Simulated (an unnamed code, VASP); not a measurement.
## Cross-check of InSb (InSb(110)) between VASP and the unnamed code

One calculation is typed for both programs; each brings its own data sets. How far apart do they land? Of the first pair: The structure shown is the end of the VASP relaxation below. Valence electrons are named where the data sets of a main pair hold unlike numbers.

Main program and level: unnamed code; plane waves, with VASP 6.6.1 beside it; single point at PBE and band structure at PBE.

## 1. The structure

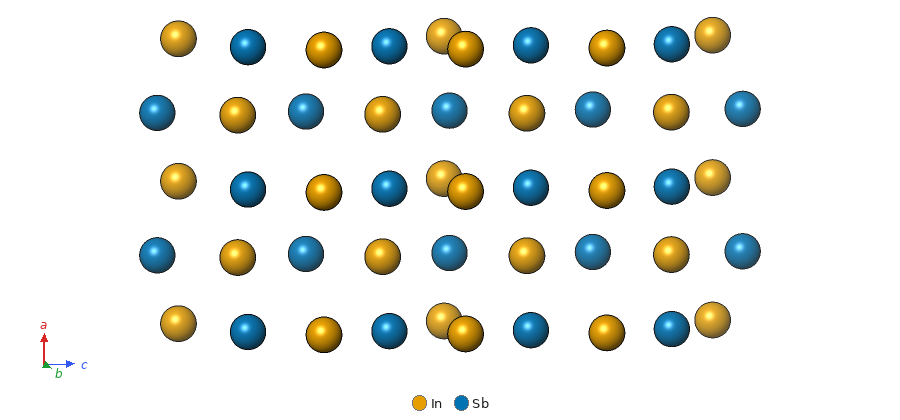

The starting structure, seen from the side, with the c axis across the page (indium orange, antimony blue). 2×1×1 cells are drawn. Some periodic images of atoms are drawn too.

The cell holds 18 atoms: 9 In and 9 Sb. Its edges and angles: a = 4.707 Å, b = 6.656 Å, c = 34.826 Å, α = 90.0°, β = 90.0°, γ = 90.0°. It derives from InSb. As first built, before any earlier steps moved the atoms (in the runner's words): 9 layers, cut at this functional's lattice. Vacuum lies along c.

## 2. VASP: relaxation, PBE

This run makes the geometry at which the two programs are then compared.

Lines of VASP's logs that name or quote its potential files are left out.

Input file INCAR:

```
SYSTEM = InSb
PREC = Normal
ENCUT = 320
EDIFF = 1E-05
NELM = 120
ISMEAR = 0
SIGMA = 0.03
LREAL = Auto
ALGO = Fast
GGA = PE
NBANDS = 54
LORBIT = 11
LWAVE = .FALSE.
LCHARG = .FALSE.
KPAR = 2
NCORE = 2
IBRION = 2
NSW = 60
ISIF = 2
EDIFFG = -0.03
POTIM = 0.4
MAXMIX = 40
IDIPOL = 3
LDIPOL = .TRUE.
DIPOL = 0.5 0.5 0.5
```

Input file POSCAR:

```
InSb
1.0
    4.7066070515      0.0000000000      0.0000000000
    0.0000000000      6.6561475250      0.0000000000
    0.0000000000      0.0000000000     34.8264282060
In Sb
9 9
Direct
    0.0000000000      0.0000000000      0.2297106100
    0.5000000000      0.5000000000      0.2972829600
    0.0000000000      0.0000000000      0.3648553000
    0.5000000000      0.5000000000      0.4324276500
    0.0000000000      0.0000000000      0.5000000000
    0.5000000000      0.5000000000      0.5675723500
    0.0000000000      0.0000000000      0.6351447000
    0.5000000000      0.5000000000      0.7027170400
    0.0000000000      0.0000000000      0.7702893900
    0.0000000000      0.7500000000      0.2972829600
    0.5000000000      0.2500000000      0.2297106100
    0.0000000000      0.7500000000      0.4324276500
    0.5000000000      0.2500000000      0.3648553000
    0.0000000000      0.7500000000      0.5675723500
    0.5000000000      0.2500000000      0.5000000000
    0.0000000000      0.7500000000      0.7027170400
    0.5000000000      0.2500000000      0.6351447000
    0.5000000000      0.2500000000      0.7702893900
```

Input file KPOINTS:

```
Automatic mesh
0
Gamma
5 4 1
0 0 0
```

PAW data sets: In and Sb (PBE family, release 64).

Started as:

```sh
$ mpirun -np 4 vasp_std
```

Numbers of over 12 decimals in the logs are rounded to 6 here.

The log of the run:

```text
[banner, memory and clock lines left out]
running    4 mpi-ranks, on    1 nodes
 distrk:  each k-point on    2 cores,    2 groups
 distr:  one band on    2 cores,    1 groups

 POSCAR found type information on POSCAR InSb
 POSCAR found :  2 types and      18 ions
 LDA part: xc-table for (Slater+PW92), standard interpolation
 POSCAR, INCAR and KPOINTS ok, starting setup
 FFT: planning ... GRIDC
 FFT: planning ... GRID_SOFT
 FFT: planning ... GRID
 WAVECAR not read
 entering main loop
       N       E                     dE             d eps       ncg     rms          rms(c)
DAV:   1     0.277205610021E+03    0.27721E+03   -0.16128E+04   980   0.645E+02
DAV:   2    -0.296302028812E+02   -0.30684E+03   -0.29661E+03  1236   0.130E+02
DAV:   3    -0.600313524318E+02   -0.30401E+02   -0.29963E+02  1208   0.427E+01
DAV:   4    -0.612018379633E+02   -0.11705E+01   -0.11661E+01  1304   0.956E+00
DAV:   5    -0.612480615271E+02   -0.46224E-01   -0.46209E-01  1344   0.212E+00    0.114E+01
RMM:   6    -0.600514575312E+02    0.11966E+01   -0.12473E+00   972   0.222E+00    0.655E+00
RMM:   7    -0.598085306277E+02    0.24293E+00   -0.19492E+00   979   0.271E+00    0.116E+00
RMM:   8    -0.597755024783E+02    0.33028E-01   -0.19585E-01   977   0.130E+00    0.606E-01
RMM:   9    -0.597778842436E+02   -0.23818E-02   -0.40040E-02  1028   0.637E-01    0.439E-01
RMM:  10    -0.597795560461E+02   -0.16718E-02   -0.10305E-02  1048   0.298E-01    0.217E-01
RMM:  11    -0.597804316641E+02   -0.87562E-03   -0.52301E-03   977   0.205E-01    0.953E-02
RMM:  12    -0.597804585148E+02   -0.26851E-04   -0.10834E-03  1052   0.983E-02    0.570E-02
RMM:  13    -0.597807064935E+02   -0.24798E-03   -0.33719E-04   985   0.528E-02    0.253E-02
RMM:  14    -0.597808795484E+02   -0.17305E-03   -0.17435E-04   965   0.340E-02    0.187E-02
RMM:  15    -0.597810472001E+02   -0.16765E-03   -0.80246E-05   875   0.204E-02    0.869E-03
RMM:  16    -0.597810958331E+02   -0.48633E-04   -0.21254E-05   696   0.113E-02    0.632E-03
RMM:  17    -0.597811357781E+02   -0.39945E-04   -0.27512E-05   695   0.115E-02    0.357E-03
RMM:  18    -0.597811473291E+02   -0.11551E-04   -0.50635E-06   657   0.547E-03    0.403E-03
RMM:  19    -0.597811681706E+02   -0.20841E-04   -0.13877E-06   477   0.338E-03    0.169E-03
RMM:  20    -0.597811887672E+02   -0.20597E-04   -0.23874E-06   620   0.366E-03    0.130E-03
RMM:  21    -0.597812023386E+02   -0.13571E-04   -0.38234E-07   357   0.199E-03    0.544E-04
RMM:  22    -0.597812081350E+02   -0.57964E-05   -0.20647E-07   330   0.201E-03
   1 F= -.59781208E+02 E0= -.59781204E+02  d E =-.597812E+02
[... from here on, the cycles between the ionic steps are left out ...]
   2 F= -.59960159E+02 E0= -.59960159E+02  d E =-.178951E+00
   9 F= -.60916787E+02 E0= -.60916787E+02  d E =-.763695E-01
  10 F= -.60920568E+02 E0= -.60920567E+02  d E =-.801499E-01
  11 F= -.60935108E+02 E0= -.60935108E+02  d E =-.145409E-01
  12 F= -.60942208E+02 E0= -.60942208E+02  d E =-.216406E-01
  13 F= -.60950996E+02 E0= -.60950996E+02  d E =-.878819E-02
  14 F= -.60953300E+02 E0= -.60953300E+02  d E =-.110923E-01
  15 F= -.60959621E+02 E0= -.60959621E+02  d E =-.632064E-02
  16 F= -.60960080E+02 E0= -.60960080E+02  d E =-.677979E-02
  17 F= -.60962565E+02 E0= -.60962565E+02  d E =-.248451E-02
  18 F= -.60962623E+02 E0= -.60962623E+02  d E =-.254322E-02
 curvature:  -4.08 expect dE=-0.300E-02 dE for cont linesearch -0.612E-05
 trial: gam= 0.67736 g(F)=  0.735E-03 g(S)=  0.000E+00 ort = 0.537E-04 (trialstep = 0.409E+01)
 search vector abs. value=  0.169E-02
 bond charge predicted
       N       E                     dE             d eps       ncg     rms          rms(c)
DAV:   1    -0.609639685923E+02   -0.13477E-02   -0.18169E-01   984   0.123E+00    0.110E-01
RMM:   2    -0.609647887393E+02   -0.82015E-03   -0.91643E-03   972   0.250E-01    0.121E-01
RMM:   3    -0.609646740815E+02    0.11466E-03   -0.14446E-03   976   0.112E-01    0.384E-02
RMM:   4    -0.609648810010E+02   -0.20692E-03   -0.38052E-04  1045   0.558E-02    0.265E-02
RMM:   5    -0.609648798860E+02    0.11149E-05   -0.64888E-05   895   0.255E-02
  19 F= -.60964880E+02 E0= -.60964880E+02  d E =-.225642E-02
 trial-energy change:   -0.002256  1 .order   -0.002226   -0.003155   -0.001297
 step:   6.9451(harm=  6.9451)  dis= 0.01525  next Energy=   -60.965303 (dE=-0.268E-02)
 reached required accuracy - stopping structural energy minimisation
```

Hardware: 4 MPI ranks of Intel Xeon 6975P-C (Granite Rapids), shared host.

From OUTCAR (step 2):

```text
ion  position               nearest neighbor table
   1  0.000  0.000  0.230-  11 2.88  11 2.88  10 2.88
   2  0.500  0.500  0.297-  13 2.88  10 2.88  10 2.88  11 2.88
   3  0.000  0.000  0.365-  10 2.88  13 2.88  13 2.88  12 2.88
   4  0.500  0.500  0.432-  12 2.88  12 2.88  15 2.88  13 2.88
   5  0.000  0.000  0.500-  15 2.88  15 2.88  12 2.88  14 2.88
   6  0.500  0.500  0.568-  14 2.88  14 2.88  17 2.88  15 2.88
   7  0.000  0.000  0.635-  16 2.88  17 2.88  17 2.88  14 2.88
   8  0.500  0.500  0.703-  17 2.88  16 2.88  16 2.88  18 2.88
   9  0.000  0.000  0.770-  18 2.88  18 2.88  16 2.88
  10  0.000  0.750  0.297-   3 2.88   2 2.88   2 2.88   1 2.88
  11  0.500  0.250  0.230-   1 2.88   1 2.88   2 2.88
  12  0.000  0.750  0.432-   4 2.88   4 2.88   5 2.88   3 2.88
  13  0.500  0.250  0.365-   2 2.88   3 2.88   3 2.88   4 2.88
  14  0.000  0.750  0.568-   6 2.88   6 2.88   7 2.88   5 2.88
  15  0.500  0.250  0.500-   5 2.88   5 2.88   6 2.88   4 2.88
  16  0.000  0.750  0.703-   7 2.88   8 2.88   8 2.88   9 2.88
  17  0.500  0.250  0.635-   8 2.88   7 2.88   7 2.88   6 2.88
  18  0.500  0.250  0.770-   9 2.88   9 2.88   8 2.88

  LATTYP: Found a simple orthorhombic cell.
 ALAT       =     4.7066070515
 B/A-ratio  =     1.4142135624
 C/A-ratio  =     7.3994764859

 Subroutine GETGRP returns: Found  4 space group operations
 (whereof  4 operations were pure point group operations)

The static configuration has the point symmetry C_2v.

 Found      9 irreducible k-points:

   k-points           NKPTS =      9   k-points in BZ     NKDIM =      9   number of bands    NBANDS=     54

   dimension x,y,z NGX =    24 NGY =   30 NGZ =  160
   dimension x,y,z NGXF=    48 NGYF=   60 NGZF=  320

   ENCUT  =  320.0 eV  23.52 Ry    4.85 a.u.   6.86  9.71 50.80*2*pi/ulx,y,z

   NELECT =      72.0000    total number of electrons

 k-points in reciprocal lattice and weights: Automatic mesh
   0.00000000  0.00000000  0.00000000       0.050
   0.20000000  0.00000000  0.00000000       0.100
   0.40000000  0.00000000  0.00000000       0.100
   0.00000000  0.25000000  0.00000000       0.100
   0.20000000  0.25000000  0.00000000       0.200
   0.40000000  0.25000000  0.00000000       0.200
   0.00000000  0.50000000  0.00000000       0.050
   0.20000000  0.50000000  0.00000000       0.100
   0.40000000  0.50000000  0.00000000       0.100

 dipolmoment           0.000000      0.000000      0.000000 electrons x Angstroem

 average (electrostatic) potential at core
       1 -42.4365       2 -42.2140       3 -42.2146       4 -42.2199       5 -42.2124
       6 -42.2199       7 -42.2146       8 -42.2140       9 -42.4365      10 -91.9505
      11 -91.7483      12 -91.9215      13 -91.9208      14 -91.9215      15 -91.9149
      16 -91.9505      17 -91.9208      18 -91.7483

 E-fermi :   0.3938

 k-point     1 :       0.0000    0.0000    0.0000
  band No.  band energies     occupation
    ...
     32       0.0202      2.00000
     33       0.0364      2.00000
     34       0.0698      2.00000
     35       0.1985      2.00000
     36       0.2987      1.99999
     37       0.4889      0.00001
     38       1.2026      0.00000
     39       1.4838      0.00000
     40       1.5898      0.00000
     41       1.6987      0.00000
    ...

 k-point     2 :       0.2000    0.0000    0.0000
  band No.  band energies     occupation
    ...
     32      -0.7491      2.00000
     33      -0.5074      2.00000
     34      -0.4900      2.00000
     35      -0.3074      2.00000
     36      -0.0494      2.00000
     37       1.5235      0.00000
     38       1.8220      0.00000
     39       1.8700      0.00000
     40       2.1653      0.00000
     41       2.1961      0.00000
    ...

 k-point     3 :       0.4000    0.0000    0.0000
  band No.  band energies     occupation
    ...
     32      -1.0769      2.00000
     33      -1.0527      2.00000
     34      -0.8200      2.00000
     35      -0.6285      2.00000
     36      -0.3955      2.00000
     37       1.2597      0.00000
     38       1.3079      0.00000
     39       1.7076      0.00000
     40       1.7817      0.00000
     41       2.0077      0.00000
    ...

  Total       -1.8310191     -1.5571814     -0.8446112      0.0000000      0.0000000      0.0000000
  in kB       -2.6888318     -2.2867042     -1.2403025      0.0000000      0.0000000      0.0000000
  external PRESSURE =      -2.0719462 kB  Pullay stress =       0.0000000 kB

  energy-cutoff  :      320.00
  volume of cell :     1091.04
      direct lattice vectors                 reciprocal lattice vectors
     4.706607051  0.000000000  0.000000000     0.212467280  0.000000000  0.000000000
     0.000000000  6.656147525  0.000000000     0.000000000  0.150237055  0.000000000
     0.000000000  0.000000000 34.826428206     0.000000000  0.000000000  0.028713826

 POSITION                                       TOTAL-FORCE (eV/Angst)
 -----------------------------------------------------------------------------------
      0.00000      0.39325      8.55512        -0.000000      0.006924      0.002646
      2.35330      3.20155     10.22209        -0.000000     -0.011733      0.017988
      0.00000      6.59454     12.72127        -0.000000     -0.013368     -0.009724
      2.35330      3.27059     15.02078        -0.000000      0.000351      0.023459
      0.00000      6.62587     17.41321        -0.000000     -0.008557      0.000000
      2.35330      3.27059     19.80565        -0.000000      0.000351     -0.023459
      0.00000      6.59454     22.10516        -0.000000     -0.013368      0.009724
      2.35330      3.20155     24.60434        -0.000000     -0.011733     -0.017988
      0.00000      0.39325     26.27131        -0.000000      0.006924     -0.002646
      0.00000      4.87119     10.38549        -0.000000      0.020346      0.020100
      2.35330      1.77581      7.70625         0.000000      0.010942      0.004029
      0.00000      4.93882     15.06680         0.000000     -0.016355      0.017578
      2.35330      1.60683     12.65624         0.000000      0.021164      0.003390
      4.70661      4.93882     19.75963         0.000000     -0.016355     -0.017578
      2.35330      1.63832     17.41321        -0.000000     -0.027987      0.000000
      0.00000      4.87119     24.44094        -0.000000      0.020346     -0.020100
      2.35330      1.60683     22.17019         0.000000      0.021164     -0.003390
      2.35330      1.77581     27.12018         0.000000      0.010942     -0.004029
 -----------------------------------------------------------------------------------
    total drift:                               -0.000000     -0.043881      0.000002

  FREE ENERGIE OF THE ION-ELECTRON SYSTEM (eV)
  ---------------------------------------------------
  free  energy   TOTEN  =       -60.9648798860 eV

  energy  without entropy=      -60.9648798123  energy(sigma->0) =      -60.96487985

 reached required accuracy - stopping structural energy minimisation

 vacuum level on the upper side and lower side of the slab         4.790         4.790

 total charge
# of ion       s       p       d       tot
------------------------------------------
    1        1.297   1.050   0.098   2.444
    2        1.225   1.208   0.128   2.561
    3        1.229   1.221   0.127   2.577
    4        1.228   1.210   0.126   2.564
    5        1.229   1.214   0.127   2.569
    6        1.228   1.210   0.126   2.564
    7        1.229   1.221   0.127   2.577
    8        1.225   1.208   0.128   2.561
    9        1.297   1.050   0.098   2.444
   10        1.147   1.294   0.016   2.456
   11        1.190   1.221   0.014   2.425
   12        1.145   1.294   0.015   2.455
   13        1.147   1.289   0.015   2.450
   14        1.145   1.294   0.015   2.455
   15        1.146   1.290   0.015   2.451
   16        1.147   1.294   0.016   2.456
   17        1.147   1.289   0.015   2.450
   18        1.190   1.221   0.014   2.425
--------------------------------------------------
tot         21.591  22.074   1.221  44.886

[... 3 further parts left out ...]
```

CONTCAR:

```
InSb
   1.00000000000000
     4.7066070514999998    0.0000000000000000    0.0000000000000000
     0.0000000000000000    6.6561475249999997    0.0000000000000000
     0.0000000000000000    0.0000000000000000   34.8264282060000028
  In              Sb
     9     9
Direct
     0.0000000000000000    0.0590801490266665    0.2456501577561417
     0.5000000000000000    0.4809911094475564    0.2935153135743627
     0.0000000000000000    0.9907442946124806    0.3652764067117724
     0.5000000000000000    0.4913641921733122    0.4313040620414096
     0.0000000000000000    0.9954516992315585    0.5000000000000000
     0.5000000000000000    0.4913641921733122    0.5686959379585903
     0.0000000000000000    0.9907442946124806    0.6347235932882277
     0.5000000000000000    0.4809911094475564    0.7064846864256373
     0.0000000000000000    0.0590801490266665    0.7543498422438584
     0.0000000000000000    0.7318337894479404    0.2982071302637838
     0.5000000000000000    0.2667931601615811    0.2212759855463789
     0.0000000000000000    0.7419933428235430    0.4326255603787162
     0.5000000000000000    0.2414060488780570    0.3634089912760595
     1.0000000000000000    0.7419933428235430    0.5673744396212834
     0.5000000000000000    0.2461361276261668    0.5000000000000000
     0.0000000000000000    0.7318337894479404    0.7017928697362161
     0.5000000000000000    0.2414060488780570    0.6365910087239408
     0.5000000000000000    0.2667931601615811    0.7787240144536210
```

The gap is read on the k-mesh alone, so it is an upper bound where the band edges lie off the mesh. The data set In keeps the semicore shell frozen, which is cheaper and a little less accurate. The run keeps the 4 symmetry operations of its start, so it cannot find a distortion of lower symmetry.

(Part 1 of 3 ends here.)

[Lines on the potential files, build, host, timing and source positions are cut from VASP's logs without a mark.]

[Logs are printed without paths, hosts, clocks, repeated set-up lines and the standing remarks that a program may print on its own settings, such as how far it seeks lower states.]

[Hosts, paths, dates, database ids (printed as entryN), source tags and the programs' standing remarks are cut or masked in the printed files.]
